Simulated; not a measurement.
## Geometry relaxation, with input and output: C₅F₈ (charge −1) (part 2 of 2)

C₅F₈, charge −1, multiplicity 2; UKS PBE-D4/def2-SVPD. The geometry comes from this level: GFN2-xTB.

Geometry of the input (Å):
```
F  1.8078  1.9709  -0.4314
C  1.0139  0.9513  -0.1777
C  1.3645  -0.3069  0.0920
F  2.5815  -0.8051  0.1635
C  0.1597  -1.1882  0.3588
F  0.2325  -2.3872  -0.2342
F  -0.0073  -1.4156  1.6787
C  -1.0235  -0.3257  -0.1950
F  -2.1576  -0.4987  0.4860
F  -1.2602  -0.6609  -1.4760
C  -0.4899  1.1428  -0.1407
F  -0.9590  1.8881  -1.1504
F  -0.8870  1.7409  1.0023
```

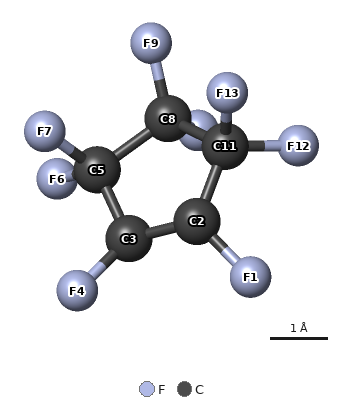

Fig. 1: The geometry at step 5 of the log (ball-and-stick view, seen at a tilt; atoms are numbered from 1 in the order of the input).

Log, continued
```
relax step   9: F+E_penalty+E_count = -26875.07791953 eV  Δ(F+E_penalty+E_count) = -3.640e-4 eV  max|allowed force component| = 2.556e-2 eV/Å  Δτ_max = 0.0182 Å  (34 SCF iters, accepted)
2325 factors; their error is unknown
mean field -26874.66943517 eV, -987.6258854374 hartree, gradient 2.1e-5 eV, S^2 0.755721; 1 other end points of the search recorded, 0 dependent functions left out
the calculation of the forces begins
reference -26874.66949321 eV, -987.6258875701 hartree; 52, 51 occupied and 232, 233 virtual orbitals, 2325 factors
Total energy: -26875.07797756 eV, -987.6408990931 hartree
Atom 0 at     1.785141     1.958634    -0.698457 Å, force    -0.000450    -0.003019     0.005196 eV/Å
Atom 1 at     1.007053     1.001212    -0.050707 Å, force    -0.011940     0.011605     0.000972 eV/Å
Atom 2 at     1.376894    -0.363077    -0.022608 Å, force     0.023137    -0.011929    -0.015098 eV/Å
Atom 3 at     2.593656    -0.770949     0.536011 Å, force    -0.003631     0.003881     0.001709 eV/Å
Atom 4 at     0.213185    -1.194717     0.268593 Å, force    -0.011559    -0.021606    -0.004507 eV/Å
Atom 5 at     0.166801    -2.447336    -0.375226 Å, force     0.004654     0.009258     0.003824 eV/Å
Atom 6 at     0.063238    -1.550223     1.621916 Å, force    -0.000896     0.006548     0.000160 eV/Å
Atom 7 at    -0.991616    -0.303598    -0.166414 Å, force    -0.004468     0.004848    -0.013859 eV/Å
Atom 8 at    -2.101256    -0.514105     0.607295 Å, force    -0.001034     0.001061     0.010823 eV/Å
Atom 9 at    -1.356662    -0.603470    -1.455485 Å, force     0.004669     0.002575     0.000688 eV/Å
Atom 10 at    -0.447286     1.162050    -0.110338 Å, force    -0.000735    -0.003175     0.025557 eV/Å
Atom 11 at    -0.902410     1.902635    -1.188276 Å, force     0.000218    -0.003941    -0.006421 eV/Å
Atom 12 at    -1.031287     1.828735     1.009537 Å, force     0.002035     0.003893    -0.009043 eV/Å
Dipole moment:    -0.380447    -0.079107    -0.072547 e Å
```

Trajectory as extended XYZ (Å, eV, eV/Å), 9 frames, from step=1 to step=9
```
13
Properties=species:S:1:pos:R:3:forces:R:3 step=1 energy=-26873.58658
F     1.8078    1.9709   -0.4314    1.5256   1.6020  -1.3554
C     1.0139    0.9513   -0.1777   -3.5364   2.3791   1.2142
C     1.3645   -0.3069    0.0920   -2.3605  -3.9043  -1.2017
F     2.5815   -0.8051    0.1635    2.2404  -0.5839   1.0648
C     0.1597   -1.1882    0.3588    1.9569   3.2312  -1.5218
F     0.2325   -2.3872   -0.2342   -0.2158  -2.3872  -0.5858
F    -0.0073   -1.4156    1.6787   -0.5367  -0.7729   1.9747
C    -1.0235   -0.3257   -0.1950    1.3394   0.6743   0.2546
F    -2.1576   -0.4987    0.4860   -1.2662  -0.3057   0.8737
F    -1.2602   -0.6609   -1.4760   -0.2038  -0.3117  -1.1112
C    -0.4899    1.1428   -0.1407    3.0742  -1.6426  -0.3969
F    -0.9590    1.8881   -1.1504   -0.6461   0.8942  -1.2265
F    -0.8870    1.7409    1.0023   -1.3710   1.1273   2.0174
13
Properties=species:S:1:pos:R:3:forces:R:3 step=2 energy=-26874.75432
F     1.8178    1.9736   -0.6054    0.3363   0.3283  -0.7608
C     1.0040    0.9870   -0.1264   -1.3137   0.5447   1.3716
C     1.3622   -0.3504    0.0146   -1.0842  -1.2898  -1.1709
F     2.6188   -0.7943    0.3240    0.6342  -0.0646   0.7225
C     0.1844   -1.2079    0.3223    1.0253   2.1050  -0.8419
F     0.1861   -2.4531   -0.2554   -0.1642  -0.9692  -0.2497
F    -0.0018   -1.4545    1.6658   -0.1589  -0.4198   0.9808
C    -0.9971   -0.3083   -0.1909    0.7367   0.1479   0.2020
F    -2.1392   -0.5114    0.5077   -0.6299  -0.1796   0.3105
F    -1.2510   -0.6260   -1.4887   -0.2359  -0.0372  -0.4900
C    -0.4762    1.1714   -0.1028    1.8345  -1.2721  -0.3233
F    -0.9563    1.9157   -1.1362   -0.3660   0.5445  -0.5422
F    -0.9763    1.7639    1.0473   -0.6143   0.5619   0.7916
13
Properties=species:S:1:pos:R:3:forces:R:3 step=3 energy=-26874.87296
F     1.7770    1.9357   -0.7858   -0.5632  -0.3556   0.8760
C     1.0121    1.0115    0.0135    1.1505  -0.5675  -1.5826
C     1.3680   -0.3882   -0.1244    1.0156   1.1231   1.6384
F     2.6117   -0.7715    0.5175   -0.7527  -0.0039  -0.7654
C     0.2195   -1.1859    0.2706   -0.8607  -0.7641   0.1943
F     0.1341   -2.4806   -0.2807    0.1223   0.3172  -0.0658
F     0.0553   -1.4607    1.6504    0.2084   0.1915  -0.1773
C    -0.9825   -0.3024   -0.1906   -0.0884  -0.1685   0.0397
F    -2.1346   -0.5341    0.5269    0.3344   0.0399  -0.2010
F    -1.2785   -0.5814   -1.5065   -0.0043   0.1084   0.2438
C    -0.4379    1.1611   -0.0643   -1.1274   0.3161  -0.1187
F    -0.9099    1.9308   -1.1228    0.1977  -0.0792   0.1697
F    -1.0589    1.7716    1.0723    0.3677  -0.1574  -0.2510
13
Properties=species:S:1:pos:R:3:forces:R:3 step=4 energy=-26875.06247
F     1.7799    1.9634   -0.7221   -0.2230  -0.2310   0.1863
C     1.0066    1.0032   -0.0419    0.3012  -0.2086  -0.2680
C     1.3714   -0.3757   -0.0584    0.1469   0.3057   0.2578
F     2.6135   -0.7944    0.4735   -0.3498   0.1024  -0.1355
C     0.2057   -1.1939    0.2869    0.0555   0.1582  -0.1066
F     0.1579   -2.4692   -0.2924   -0.0281  -0.0088  -0.0100
F     0.0490   -1.4739    1.6580    0.0060  -0.0261   0.0060
C    -0.9889   -0.3072   -0.1872    0.0299   0.0546   0.0222
F    -2.1318   -0.5307    0.5324    0.0013  -0.0202   0.0141
F    -1.2900   -0.5913   -1.4953   -0.0247  -0.0283  -0.0089
C    -0.4551    1.1620   -0.0911    0.1148  -0.0876   0.0184
F    -0.9221    1.9320   -1.1416    0.0142  -0.0368   0.0258
F    -1.0206    1.7815    1.0550   -0.0443   0.0265  -0.0017
13
Properties=species:S:1:pos:R:3:forces:R:3 step=5 energy=-26875.07396
F     1.7770    1.9550   -0.7219   -0.0163  -0.0098  -0.0020
C     1.0106    0.9994   -0.0545   -0.0634   0.0133   0.0052
C     1.3736   -0.3675   -0.0429   -0.0543  -0.0474   0.0300
F     2.6003   -0.7853    0.4870   -0.0023   0.0047   0.0145
C     0.2068   -1.1899    0.2818    0.0485   0.1473  -0.0528
F     0.1609   -2.4605   -0.3098   -0.0103  -0.0507  -0.0217
F     0.0471   -1.4849    1.6495    0.0110  -0.0423   0.0404
C    -0.9895   -0.3050   -0.1842    0.0616  -0.0160   0.0296
F    -2.1267   -0.5305    0.5444   -0.0042   0.0022   0.0042
F    -1.2991   -0.5950   -1.4896   -0.0310   0.0138  -0.0051
C    -0.4506    1.1603   -0.0916    0.1106  -0.1055  -0.0439
F    -0.9193    1.9231   -1.1445   -0.0138   0.0512  -0.0336
F    -1.0156    1.7865    1.0522   -0.0362   0.0393   0.0351
13
Properties=species:S:1:pos:R:3:forces:R:3 step=6 energy=-26875.07571
F     1.7747    1.9528   -0.7237    0.0200   0.0179  -0.0115
C     1.0094    0.9992   -0.0553   -0.0503   0.0265   0.0039
C     1.3740   -0.3663   -0.0361   -0.0321  -0.0495   0.0030
F     2.5973   -0.7817    0.5005    0.0177   0.0001   0.0154
C     0.2084   -1.1900    0.2788    0.0364   0.0565   0.0041
F     0.1628   -2.4584   -0.3225   -0.0081  -0.0282  -0.0220
F     0.0515   -1.4995    1.6453   -0.0023  -0.0189   0.0042
C    -0.9887   -0.3048   -0.1807   -0.0063   0.0071  -0.0042
F    -2.1222   -0.5281    0.5548    0.0102   0.0008   0.0087
F    -1.3093   -0.5931   -1.4843   -0.0140  -0.0088  -0.0039
C    -0.4494    1.1597   -0.0955    0.0560  -0.0282  -0.0160
F    -0.9159    1.9228   -1.1513   -0.0011  -0.0009  -0.0054
F    -1.0171    1.7932    1.0457   -0.0260   0.0255   0.0238
13
Properties=species:S:1:pos:R:3:forces:R:3 step=7 energy=-26875.07701
F     1.7757    1.9528   -0.7276    0.0038  -0.0091   0.0268
C     1.0082    1.0008   -0.0569    0.0178  -0.0144  -0.0220
C     1.3766   -0.3642   -0.0243    0.0026   0.0193   0.0134
F     2.5913   -0.7724    0.5387    0.0102  -0.0004  -0.0166
C     0.2116   -1.1932    0.2708   -0.0097  -0.0123   0.0453
F     0.1673   -2.4525   -0.3587   -0.0042   0.0282   0.0039
F     0.0560   -1.5333    1.6295    0.0032  -0.0024  -0.0272
C    -0.9899   -0.3030   -0.1728   -0.0090  -0.0253   0.0079
F    -2.1097   -0.5206    0.5859    0.0160   0.0026  -0.0215
F    -1.3344   -0.5946   -1.4693   -0.0226  -0.0081   0.0052
C    -0.4476    1.1608   -0.1018    0.0072   0.0289  -0.0186
F    -0.9105    1.9127   -1.1688   -0.0061  -0.0051   0.0168
F    -1.0191    1.8125    1.0310   -0.0094  -0.0019  -0.0133
13
Properties=species:S:1:pos:R:3:forces:R:3 step=8 energy=-26875.07756
F     1.7805    1.9552   -0.7157    0.0009  -0.0090   0.0149
C     1.0082    1.0010   -0.0547   -0.0024   0.0146  -0.0069
C     1.3769   -0.3633   -0.0223    0.0225  -0.0057  -0.0031
F     2.5932   -0.7721    0.5376   -0.0073   0.0071  -0.0089
C     0.2124   -1.1929    0.2706   -0.0166  -0.0382   0.0213
F     0.1664   -2.4488   -0.3662    0.0048   0.0098   0.0021
F     0.0591   -1.5416    1.6268    0.0007   0.0107  -0.0224
C    -0.9908   -0.3033   -0.1701   -0.0092  -0.0056  -0.0071
F    -2.1064   -0.5181    0.5949    0.0141   0.0049  -0.0081
F    -1.3446   -0.5988   -1.4637   -0.0010  -0.0017   0.0173
C    -0.4471    1.1612   -0.1060   -0.0135   0.0181   0.0027
F    -0.9076    1.9087   -1.1771    0.0052  -0.0082   0.0081
F    -1.0248    1.8185    1.0218    0.0018   0.0032  -0.0101
13
Properties=species:S:1:pos:R:3:forces:R:3 step=9 energy=-26875.07792
F     1.7851    1.9586   -0.6985   -0.0004  -0.0030   0.0052
C     1.0071    1.0012   -0.0507   -0.0119   0.0116   0.0010
C     1.3769   -0.3631   -0.0226    0.0231  -0.0119  -0.0151
F     2.5937   -0.7709    0.5360   -0.0036   0.0039   0.0017
C     0.2132   -1.1947    0.2686   -0.0116  -0.0216  -0.0045
F     0.1668   -2.4473   -0.3752    0.0047   0.0093   0.0038
F     0.0632   -1.5502    1.6219   -0.0009   0.0065   0.0002
C    -0.9916   -0.3036   -0.1664   -0.0045   0.0048  -0.0139
F    -2.1013   -0.5141    0.6073   -0.0010   0.0011   0.0108
F    -1.3567   -0.6035   -1.4555    0.0047   0.0026   0.0007
C    -0.4473    1.1621   -0.1103   -0.0007  -0.0032   0.0256
F    -0.9024    1.9026   -1.1883    0.0002  -0.0039  -0.0064
F    -1.0313    1.8287    1.0095    0.0020   0.0039  -0.0090
```

Summary

| quantity | value |
| --- | --- |
| outcome | converged |
| total energy | −26875.0780 eV |
| mean-field energy | −26874.6695 eV |
| ⟨S²⟩ | 0.756 |
| SCF solution under orbital rotations | stable |
| largest force (length of the vector) at the end | 0.030 eV/Å |
| hardware | 8 threads of Arm Neoverse V2, 24 GiB of memory available, shared host |
| wall time | 68 s (CPU time 8.5 min) |
| peak memory | 1.7 GiB |
